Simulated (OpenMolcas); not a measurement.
# C2H3AlO (SMILES C#[C][AlH][OH]): the HOMO–LUMO gap, rung by rung

C2H3AlO has 7 atoms, charge 0, and is taken as a singlet. As SMILES, `C#[C][AlH][OH]`. Geometry: a GFN2-xTB relaxation, a rough one for these elements and not checked as a minimum. This is one conformer, not always the lowest.

```xyz
7

C    -2.0139   -1.0989   -0.2214
C    -1.0120   -0.4506   -0.0175
Al    0.5557    0.6351    0.3715
O     2.0126    0.4657   -0.3611
H    -2.8823   -1.6703   -0.4042
H     0.4826    1.7419    1.4135
H     2.8573    0.3770   -0.7808
```

Quantity: the HOMO–LUMO gap, in eV. The values are calculated.

| level | kind | program | value (eV) | CPU time |
| --- | --- | --- | --- | --- |
| HF/6-311+G** | Hartree–Fock | OpenMolcas | 12.00 | 15 s |
| BLYP/6-311+G** | GGA | OpenMolcas | 4.94 | 41 s |
| PBE/6-311+G** | GGA | OpenMolcas | 5.00 | 41 s |
| revPBE/6-311+G** | GGA | OpenMolcas | 5.04 | 38 s |
| B3LYP/6-311+G** | global hybrid | OpenMolcas | 6.53 | 37 s |
| BHLYP/6-311+G** | global hybrid | OpenMolcas | 8.81 | 38 s |
| PBE0/6-311+G** | global hybrid | OpenMolcas | 7.01 | 38 s |
| B2PLYP/6-311+G** | double hybrid | OpenMolcas | 8.99 | 34 s |

The values span 4.94 to 12.00 eV. Orbital gaps aren't excitation energies, and those of double hybrids come from the SCF part alone; they tend to grow with the share of exact exchange. CPU times are rough (shared hosts): they show what a rung costs within a factor of a few.

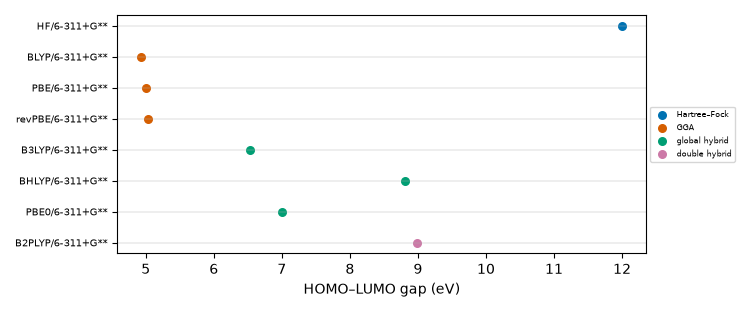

The values of the table, level by level.

Hardware used for the timed runs behind this: one thread of Arm Neoverse V2. The machines were shared with other jobs.
